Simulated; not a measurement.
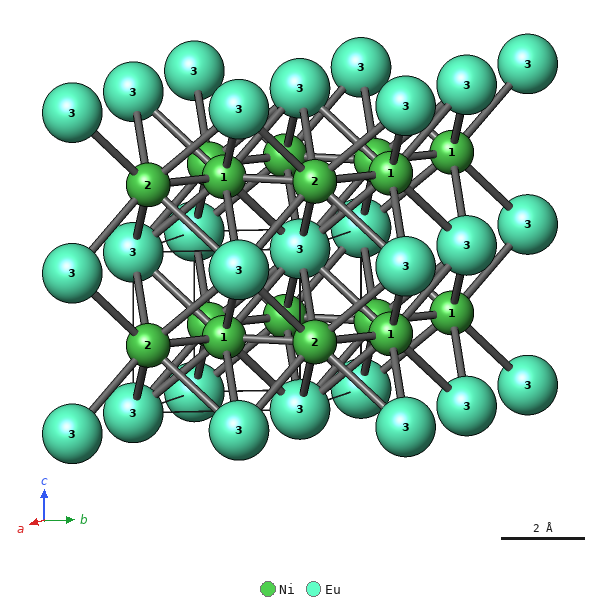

Figure 1. The input geometry (ball-and-stick view of the cell of the calculation, repeated 2 × 2 × 2, seen slightly off an axis; atoms are numbered from 1 in the order of the input).

## Geometry relaxation of EuNi$_{2}$ (part 1 of 2)

- system: EuNi$_{2}$ (3 atoms in the cell)
- method: DFT with PBE, PAW plane waves

The structure is a generated one, with these elements put on the sites of a known structure type; it need not be a known phase. Figures and captions count atoms from 1; the log counts them from 0 in places.

### Log
```
Warning: output.stress: scf.convergence.dr2_threshold = 1e-7 eV (the SCF's general default) is looser than the 3e-10 eV advised for a printed stress (1e-10 eV for each atom of the cell: 3). What an SCF threshold leaves in a stress goes as its square root, and in the free energy as the threshold itself, and one threshold admits the most on a small cell: of the crystals measured, under no hybrid functional and no lock of the moments, on runs that ended without the residual-converged pass, on stresses that held no estimate of that error, the worst erred by over 100 MPa in a component at 1e-7 eV an atom and by under 5 at 1e-10. Every solve of this run answers to scf.convergence.dr2_threshold, and the tensor of one is reported: a single SCF on the reported geometry and on this run's grids (its basis.xc_grid and basis.ecutrho_ratio typed), with scf.convergence.dr2_threshold at 3e-10 eV or tighter, prints it and tightens no other solve. Else set scf.convergence.dr2_threshold to 3e-10 eV or tighter. The threshold is an SCF's pass mark: one that does not reach it within its budget of iterations ends unconverged, or closes short of it on a stop that the run arms, and scf.convergence.dr2_threshold's page says what that costs each kind of run
Warning: checkpoint.read: basis.xc_grid differs: saved 1, current 2 (points along each axis for each point of the dense box; where the key is left out runs that use forces, runs that use the stress, dielectric runs by a finite field, finite-displacement phonons, runs of phonons.displacement_patterns under a GGA or a meta-GGA, phonons by method: dfpt, dielectric runs by the response, runs on support functions, runs on PAW files under a meta-GGA or a hybrid on one, runs at kind: all_electron or under a hybrid on a GGA, runs under a text's formulas of a gradient, and runs on PAW files that evaluate rPW86 or Becke's exchange or LYP's correlation can take a finer level, which can go by the root key accuracy; a number is taken as typed: the saved number, typed, holds this deck to the state's level, where the deck is accepted there); the SCF iterates at this deck's level from the saved density; a trajectory continued from that state goes on on another energy surface; basis.xc_grid: 1, typed and accepted, keeps it on the saved one
Eu: projections on atomic orbitals take those of the free atom [Kr 4d10] 4f7 5s2 5p6 5d0 6s2, of charge +0.00 (hamiltonian.pseudopotentials.projection_atoms); the dataset's partial waves leave at most 1.0e-3 of an orbital's norm unspanned inside its sphere
band count auto-derived: 68, from the close of a first SCF at 64 (N_el = 53.0; filled up to band 53; 64 by the electrons, moments and atoms)
Engine: dft, aarch64-unknown-linux-gnu
Pseudopotentials: kind: paw
Pseudopotential: Ni, paw, valence charge 18, recommended cutoff 420 eV (normal), Ni.paw
Pseudopotential: Eu, paw, valence charge 17, recommended cutoff 420 eV (normal), Eu.paw
Functional definition: PBE
  parameter kappa = 0.804
  parameter beta = 0.06672455060314922
  exchange = pbe_x(kappa = kappa, mu = beta*pi^2/3)
  correlation = pbe_c(beta = beta)
Crystal: 3 atoms, lattice volume = 56.882 Å³
Basis set: ecut = 420 eV, 1117 PW (Γ), exchange–correlation on 60×60×54 points (8 copies of the dense FFT grid, shifted against one another)
Bands: 64, of which v1, the nominal top of the filled ones, is band 53 counted from 1 (52 counted from 0)
Symmetry: 2 space group operations + 2 with time reversal
Moments: of one size on atoms that these operations exchange, one fixing the others by the rotation that the starting moments gave each, and all in one plane where the starting moments lie in one or along one axis (crystal.symmetry.detect: false holds none)
k-points: 80 of 216 (time reversal used)
Non-local potential: Ni, projectors of the file, l = 0: 3, l = 1: 2, l = 2: 3, l = 3: 1
Non-local potential: Eu, projectors of the file, l = 0: 3, l = 1: 2, l = 2: 2, l = 3: 3
PAW form: soft (Blöchl's): semilocal exchange-correlation on the pseudo side does not see the compensation charge
PAW one-centre angular grid: Ni, 590 points (default); XC on 64 Gauss nodes
PAW one-centre angular grid: Eu, 590 points (default); XC on 64 Gauss nodes
Initial density: read from a saved state, or passed on in memory by an earlier SCF of this step, an earlier step, the calling program or the single point that the run made first
Starting moments: Σ|m| = 11 μB on 3 of 3 sites; this step starts from the density that it was given
Initial wavefunctions: pseudopotential atomic-orbital guess
Functional: x = pbe(κ = 0.804, μ = 0.2195149727645171), c = pbe(β = 0.06672455060314922)
iter 1 solved again at ethr=4.15e-5 eV; its pass at ethr=3.10e-3 eV (dr2=2.20e-2 eV) is discarded
SCF iter   1: F=—  HF=-20445.860259 eV  |F-HF|=—  |Δ(HF+E_count)|=         —  Δρ=2.12e-2  dr2=2.10e-2  dr2_m=7.75e-2  ethr=4.15e-5  |M|=6.54e0 ∫|m|=7.25e0 μB  |m|>n=0.0e0 m-floor=0.0e0 τ_xc=5.1e-1 mc-row=0.0e0 uncertified=13  β_m=0.30  ⟨swp⟩=2.3  Hψ=27729  notcnv=0
preconditioner: auto → Kerker (q_TF=auto, 2.696 Å⁻¹)  [metal: Δε(μ)=0.060 eV  Ē_g=6.832 eV  σ=0.100 eV  W_gap=0.15  n_scr=20 (ndim 8)  ℏωp=29.1 eV  f_vac=0.000  D(μ)=4.80/eV (n_scr^D=70)]
spin=Noncollinear: Kerker preconditioning applied to the charge; magnetization (m_x, m_y, m_z) channels mix plain (no charge-response kernel on spin).
SCF iter   2: F=—  HF=-20446.114837 eV  |F-HF|=—  |Δ(HF+E_count)|=   2.55e-1  Δρ=1.67e-2  dr2=4.72e-2  dr2_m=4.72e-2  ethr=3.96e-5  |M|=6.45e0 ∫|m|=7.17e0 μB  |m|>n=0.0e0 m-floor=0.0e0 τ_xc=3.7e-1 mc-row=0.0e0 uncertified=1  β_m=0.30  ⟨swp⟩=2.8  Hψ=9293  notcnv=0
SCF iter   3: F=—  HF=-20446.275629 eV  |F-HF|=—  |Δ(HF+E_count)|=   1.61e-1  Δρ=1.40e-2  dr2=8.14e-2  dr2_m=2.68e-2  ethr=3.96e-5  |M|=6.55e0 ∫|m|=7.28e0 μB  |m|>n=0.0e0 m-floor=0.0e0 τ_xc=2.6e-1 mc-row=0.0e0  β_m=0.30  ⟨swp⟩=2.2  Hψ=9096  notcnv=0
SCF iter   4: F=—  HF=-20446.363164 eV  |F-HF|=—  |Δ(HF+E_count)|=   8.75e-2  Δρ=7.40e-3  dr2=3.73e-3  dr2_m=9.41e-3  ethr=3.96e-5  |M|=6.49e0 ∫|m|=7.20e0 μB  |m|>n=0.0e0 m-floor=0.0e0 τ_xc=1.8e-1 mc-row=0.0e0  β_m=0.30  ⟨swp⟩=2.1  Hψ=8955  notcnv=0  defer=37
SCF iter   5: F=—  HF=-20446.418572 eV  |F-HF|=—  |Δ(HF+E_count)|=   5.54e-2  Δρ=5.22e-3  dr2=8.27e-3  dr2_m=4.67e-3  ethr=7.04e-6  |M|=6.50e0 ∫|m|=7.21e0 μB  |m|>n=0.0e0 m-floor=0.0e0 τ_xc=1.3e-1 mc-row=0.0e0  β_m=0.30  ⟨swp⟩=2.0  Hψ=9729  notcnv=0  defer=52
SCF iter   6: F=—  HF=-20446.442538 eV  |F-HF|=—  |Δ(HF+E_count)|=   2.40e-2  Δρ=3.63e-3  dr2=2.13e-4  dr2_m=2.26e-3  ethr=7.04e-6  |M|=6.50e0 ∫|m|=7.21e0 μB  |m|>n=0.0e0 m-floor=0.0e0 τ_xc=9.1e-2 mc-row=0.0e0  β_m=0.30  ⟨swp⟩=2.0  Hψ=8526  notcnv=0  defer=52
SCF iter   7: F=—  HF=-20446.455022 eV  |F-HF|=—  |Δ(HF+E_count)|=   1.25e-2  Δρ=2.58e-3  dr2=7.68e-4  dr2_m=1.14e-3  ethr=4.02e-7  |M|=6.50e0 ∫|m|=7.20e0 μB  |m|>n=0.0e0 m-floor=0.0e0 τ_xc=6.4e-2 mc-row=0.0e0  β_m=0.30  ⟨swp⟩=2.0  Hψ=9425  notcnv=0  defer=52
Mixer restart at iter 7: flushing history
spin-set hold released at iteration 7 (site moments contracting): the magnetisation degrees of freedom join the quasi-Newton model from the next iteration; the mixer history was flushed
SCF iter   8: F=—  HF=-20446.461231 eV  |F-HF|=—  |Δ(HF+E_count)|=   6.21e-3  Δρ=1.98e-3  dr2=1.76e-4  dr2_m=6.66e-4  ethr=4.02e-7  |M|=6.51e0 ∫|m|=7.21e0 μB  |m|>n=0.0e0 m-floor=0.0e0 τ_xc=4.5e-2 mc-row=0.0e0  β_m=0.37  ⟨swp⟩=2.0  Hψ=9006  notcnv=0  defer=52
SCF iter   9: F=—  HF=-20446.465013 eV  |F-HF|=—  |Δ(HF+E_count)|=   3.78e-3  Δρ=1.41e-3  dr2=1.00e-3  dr2_m=3.20e-4  ethr=3.31e-7  |M|=6.50e0 ∫|m|=7.20e0 μB  |m|>n=0.0e0 m-floor=0.0e0 τ_xc=2.9e-2 mc-row=0.0e0  β_m=0.38  ⟨swp⟩=2.0  Hψ=8974  notcnv=0  defer=52
SCF iter  10: F=—  HF=-20446.467579 eV  |F-HF|=—  |Δ(HF+E_count)|=   2.57e-3  Δρ=3.89e-3  dr2=8.12e-3  dr2_m=9.48e-4  ethr=3.31e-7  |M|=6.53e0 ∫|m|=7.22e0 μB  |m|>n=0.0e0 m-floor=0.0e0 τ_xc=1.0e-2 mc-row=0.0e0  β_m=0.15  ⟨swp⟩=2.0  Hψ=9399  notcnv=0  defer=52  recentre
SCF iter  11: F=—  HF=-20446.466556 eV  |F-HF|=—  |Δ(HF+E_count)|=   1.02e-3  Δρ=1.07e-3  dr2=5.80e-4  dr2_m=1.90e-4  ethr=3.31e-7  |M|=6.50e0 ∫|m|=7.20e0 μB  |m|>n=0.0e0 m-floor=0.0e0 τ_xc=1.9e-2 mc-row=0.0e0  β_m=0.17  ⟨swp⟩=2.0  Hψ=9259  notcnv=0  defer=52
SCF iter  12: F=—  HF=-20446.467674 eV  |F-HF|=—  |Δ(HF+E_count)|=   1.12e-3  Δρ=4.56e-4  dr2=1.74e-5  dr2_m=3.27e-5  ethr=3.31e-7  |M|=6.51e0 ∫|m|=7.20e0 μB  |m|>n=0.0e0 m-floor=0.0e0 τ_xc=1.0e-3 mc-row=0.0e0  β_m=0.45  ⟨swp⟩=2.0  Hψ=8340  notcnv=0  defer=52
SCF iter  13: F=—  HF=-20446.466890 eV  |F-HF|=—  |Δ(HF+E_count)|=   7.84e-4  Δρ=3.61e-4  dr2=4.38e-5  dr2_m=2.06e-5  ethr=3.29e-8  |M|=6.51e0 ∫|m|=7.19e0 μB  |m|>n=0.0e0 m-floor=0.0e0 τ_xc=2.5e-4 mc-row=0.0e0  β_m=0.57  ⟨swp⟩=2.0  Hψ=9391  notcnv=0  defer=52
SCF iter  14: F=—  HF=-20446.466893 eV  |F-HF|=—  |Δ(HF+E_count)|=   3.05e-6  Δρ=2.56e-4  dr2=2.59e-5  dr2_m=7.07e-6  ethr=3.29e-8  |M|=6.52e0 ∫|m|=7.19e0 μB  |m|>n=0.0e0 m-floor=0.0e0 τ_xc=5.0e-4 mc-row=0.0e0  β_m=0.78  ⟨swp⟩=2.0  Hψ=7431  notcnv=0  defer=52
SCF iter  15: F=—  HF=-20446.466894 eV  |F-HF|=—  |Δ(HF+E_count)|=   1.02e-6  Δρ=2.55e-4  dr2=3.60e-5  dr2_m=4.61e-6  ethr=3.29e-8  |M|=6.52e0 ∫|m|=7.18e0 μB  |m|>n=0.0e0 m-floor=0.0e0 τ_xc=9.6e-5 mc-row=0.0e0  β_m=0.80  ⟨swp⟩=2.0  Hψ=7733  notcnv=0  defer=52
SCF iter  16: F=—  HF=-20446.466893 eV  |F-HF|=—  |Δ(HF+E_count)|=   7.60e-7  Δρ=8.71e-5  dr2=3.99e-6  dr2_m=2.62e-7  ethr=3.29e-8  |M|=6.52e0 ∫|m|=7.18e0 μB  |m|>n=0.0e0 m-floor=0.0e0 τ_xc=2.6e-5 mc-row=0.0e0  β_m=0.74  ⟨swp⟩=1.4  Hψ=5251  notcnv=0  defer=52
SCF iter  17: F=—  HF=-20446.466893 eV  |F-HF|=—  |Δ(HF+E_count)|=   1.18e-7  Δρ=2.98e-5  dr2=4.73e-7  dr2_m=3.08e-8  ethr=7.52e-9  |M|=6.52e0 ∫|m|=7.18e0 μB  |m|>n=0.0e0 m-floor=0.0e0 τ_xc=2.2e-5 mc-row=0.0e0  β_m=0.87  ⟨swp⟩=1.9  Hψ=5885  notcnv=0  defer=52
SCF iter  18: F=—  HF=-20446.466893 eV  |F-HF|=—  |Δ(HF+E_count)|=   7.34e-9  Δρ=1.85e-5  dr2=2.00e-7  dr2_m=2.89e-8  ethr=8.93e-10  |M|=6.52e0 ∫|m|=7.18e0 μB  |m|>n=0.0e0 m-floor=0.0e0 τ_xc=6.4e-6 mc-row=0.0e0  β_m=0.93  ⟨swp⟩=1.9  Hψ=5835  notcnv=0  defer=52
SCF iter  19: F=—  HF=-20446.466893 eV  |F-HF|=—  |Δ(HF+E_count)|=   4.77e-9  Δρ=2.04e-5  dr2=2.43e-7  dr2_m=4.33e-8  ethr=3.77e-10  |M|=6.52e0 ∫|m|=7.18e0 μB  |m|>n=0.0e0 m-floor=0.0e0 τ_xc=2.2e-6 mc-row=0.0e0  β_m=0.68  ⟨swp⟩=1.6  Hψ=5360  notcnv=0  defer=52
SCF iter  20: F=-20446.466893 eV  HF=-20446.466893 eV  |F-HF|=8.88e-8  |Δ(HF+E_count)|=   6.37e-9  Δρ=1.21e-5  dr2=8.55e-8  dr2_m=1.50e-8  ethr=1.89e-10  |M|=6.52e0 ∫|m|=7.18e0 μB  |m|>n=0.0e0 m-floor=0.0e0 τ_xc=8.1e-7 mc-row=0.0e0  ⟨swp⟩=7.0  Hψ=20072  notcnv=0
SCF 1, on 64 bands, converged in 20 iterations: F = -20446.466893 eV; the run's SCF on all bands comes behind
  greatest PAW one-centre occupation: 1.001 electrons in one spin orbital (limit 2), on the Ni atom at site 1 (counted from 0), in its partial waves of l = 1
Bands: 68, of which v1, the nominal top of the filled ones, is band 53 counted from 1 (52 counted from 0)
Moments: of one size on atoms that these operations exchange, one fixing the others by the rotation that the starting moments gave each, and all in one plane where the starting moments lie in one or along one axis (crystal.symmetry.detect: false holds none)
Initial density: handed on by an earlier stage of this run
iter 1 solved again at ethr=2.04e-8 eV; its pass at ethr=3.10e-3 eV (dr2=1.08e-5 eV) is discarded
```

Run time: the run behind this (3 atoms in its input) took 2.1 min of wall time on 2 threads of Arm Neoverse V1, with a peak memory of 0.8 GiB. Launch command: `dft run input.yaml --threads 2 --pin off --max-ram 2560MiB --backend cpu --events-out ev --progress --plain --runs-dir out`. The host was shared with other jobs. The program was a development build.
